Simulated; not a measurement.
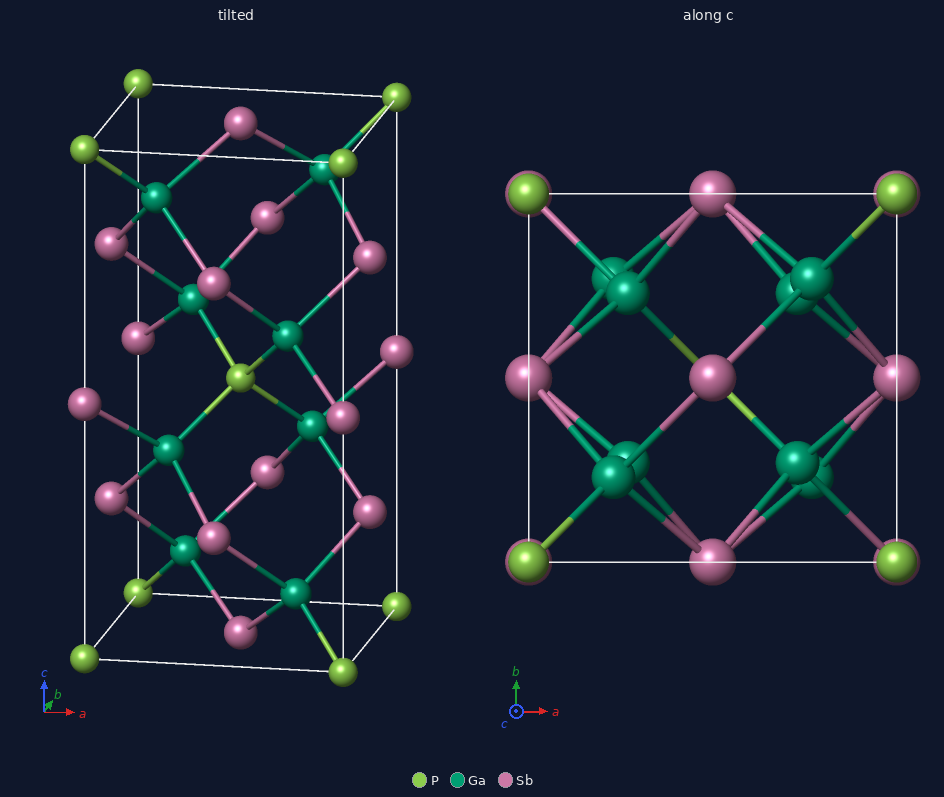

Ball-and-stick drawing of the structure, looking slightly off an axis and along the c axis. The conventional unit cell is drawn as a box.

Ga4Sb3P, space group I-42m (No. 121), a = 5.962 Å, b = 5.962 Å, c = 11.890 Å, α = 90.00°, β = 90.00°, γ = 90.00°. It goes back to a structure type filled with these elements by a generator (whether the compound takes this form wasn't checked). Earlier steps of the study may have refined or changed the cell and positions. It went into a calculation with the program.

This one geometry was computed with an electronic-structure code (DFT, plane waves, PAW) at five levels of theory: PBE, r2SCAN, PBE0, PBE with spin-orbit coupling and HSE06. It was relaxed beforehand with r2SCAN.

Which level gives the highest pressure at this volume, and what does that say about its equilibrium volume?

Answer. Highest: PBE (2.0 GPa) and PBE with spin-orbit coupling (2.0 GPa), which points to the largest equilibrium volume. Lowest, with the smallest volume: r2SCAN (0.0 GPa), PBE0 (0.0 GPa) and HSE06 (0.2 GPa). Levels within 0.5 GPa of each other can't be told apart.

How does the band gap change with the level of theory?

Answer. PBE with spin-orbit coupling: a gap of 0.10 eV, direct; PBE: a gap of 0.28 eV, direct; r2SCAN: a gap of 0.70 eV, direct; HSE06: a gap of 1.05 eV, direct; PBE0: a gap of 1.61 eV, direct.

Collect the results in a table.

Answer.
| level | cutoff (eV) | k-mesh of the run's cell | gap (eV) | pressure (GPa) |
| --- | --- | --- | --- | --- |
| PBE | 420 | 6×6×6 | 0.28 | 2.0 |
| r2SCAN | 500 | 6×6×6 | 0.70 | 0.0 |
| PBE0 | 420 | 4×4×4 | 1.61 | 0.0 |
| PBE with spin-orbit coupling | 420 | 6×6×6 | 0.10 | 2.0 |
| HSE06 | 420 | 4×4×4 | 1.05 | 0.2 |

Gaps are taken on the k-mesh, the band path or extra points of each run.

Cost: 5 timed runs behind this (inputs of 8 atoms) needed 23 s to 2.4 min of wall time each (median 33 s), on 2 threads of AMD EPYC 7R13 (Zen 3), plus one NVIDIA H100 GPU for 3 of the runs. Of these: r2SCAN single point, 32 s on 2 threads; PBE band structure, 33 s on 2 threads; PBE0 single point, 96 s on one NVIDIA H100 GPU, with 2 threads; HSE06 single point, 2.4 min on one NVIDIA H100 GPU, with 2 threads. This isn't a like-for-like benchmark. The hosts were shared, so the times are rough. The program was a development build.
